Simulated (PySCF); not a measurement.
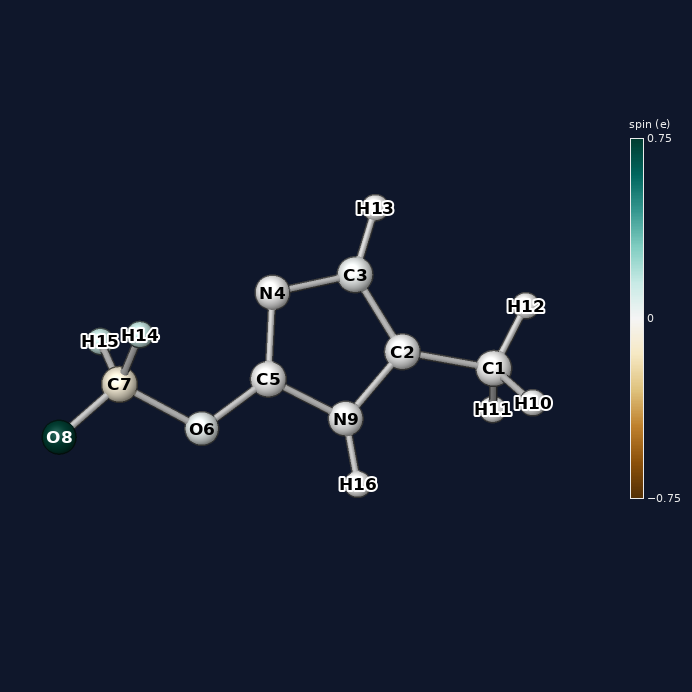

Atoms are coloured by their Mulliken spin populations. Charge 0, doublet. The computed structure is the end point of a GFN2-xTB optimisation. No frequency run is at hand to confirm it as a minimum. Properties computed with UKS B3LYP, pcH-1 on C H N O, non-relativistic (PySCF 2.14.0).

Give the Mulliken spin populations atom by atom.

```
atom  value (e)
  C1       0.00
  C2       0.01
  C3       0.02
  N4       0.00
  C5       0.00
  O6       0.03
  C7      −0.09
  O8       0.74
  N9       0.01
 H10       0.00
 H11       0.00
 H12       0.00
 H13       0.00
 H14       0.15
 H15       0.15
 H16       0.00
```

Mulliken values depend strongly on the basis set.

The PySCF run behind this (16 atoms in its input) took 78 s (wall time) on one thread of Arm Neoverse V2, with a peak memory of 0.98 GiB. The host was shared with other jobs.
